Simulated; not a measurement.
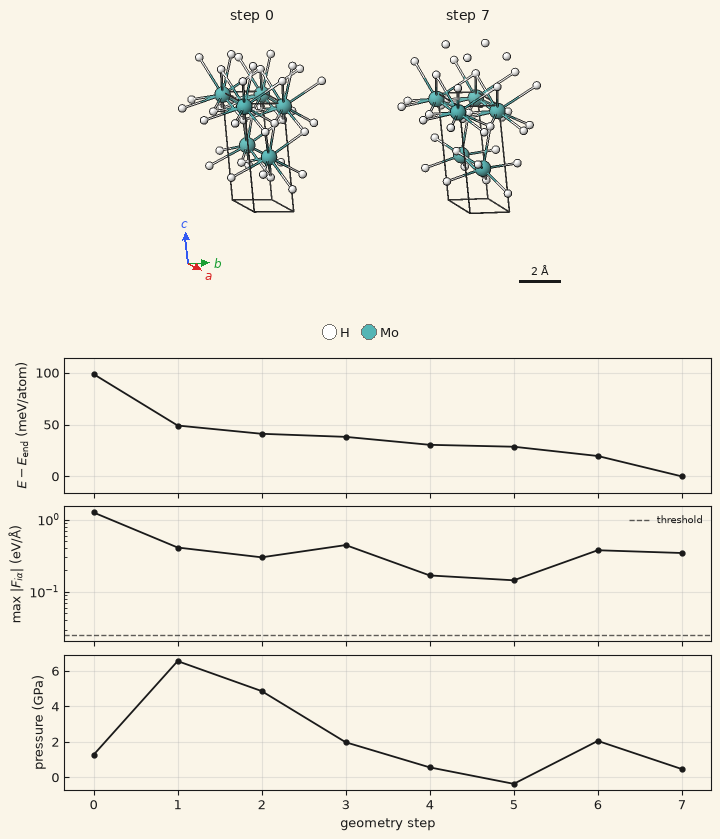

First and last geometry of a relaxation of crystalline MoH$_{2}$ (a generated structure, set up in P1) (coarse preliminary run), with the history of the run. The picture is a ball-and-stick view of the cell of the calculation, reduced to other axes, seen slightly off an axis. Lengths and directions refer to the drawn axes.

Level of theory: DFT PBE, scalar-relativistic, plane waves, PAW. Settings: plane-wave cutoff 420 eV; k-point mesh 12 × 12 × 12; occupations gaussian; smearing width 0.2 eV; no spin polarisation; cell and atoms relaxed; force threshold 0.025 eV/Å; at most 60 steps.

Q: What do the curves and the structures tell?

A: The run was cut off at its time limit before the relaxation converged, so the last structure is only a point on the way. Over 7 geometry steps the energy falls by 98.8 meV per atom. Largest force component: 1.3 eV/Å at the start, 0.34 eV/Å at the end. The pressure goes from 1.27 to 0.47 GPa. The atom that moves furthest relative to the cell is an H atom (0.63 Å along [1 0 2]). Largest moves by element: H 0.63 Å, Mo 0.48 Å. The volume changes by +0.1 %, with a 3.059 → 3.141 Å (+2.7 %), b 3.075 → 3.123 Å (+1.6 %), c 5.354 → 5.285 Å (−1.3 %), α 91.1° → 88.9°, β 105.4° → 108.1°, γ 119.4° → 120.9°. Near-neighbour distances that change, for instance: H–Mo 2.037 → 2.749 Å, H–Mo 2.192 → 2.738 Å, H–Mo 2.232 → 2.754 Å, H–Mo 1.732 → 2.116 Å. Bonds break: H–Mo (2.04 → 2.75 Å). Bond angles that change, for instance: Mo–H–Mo 90.3° → 113.5°, Mo–H–Mo 90.1° → 103.4°, Mo–H–Mo 91.9° → 104.0°. The space group stays P1 (No. 1).

Cost: the PBE cell relaxation behind this (6 atoms in its input) was stopped at its time limit after 5.5 min of wall time on one thread of Intel Xeon 6975P-C (Granite Rapids), with a peak memory of 1.1 GiB. Launch command: `dft run input.yaml --threads 1 --pin off --max-ram 2560MiB --backend cpu --events-out ev --progress --plain --runs-dir out`. The host was shared, and the program was a development build.
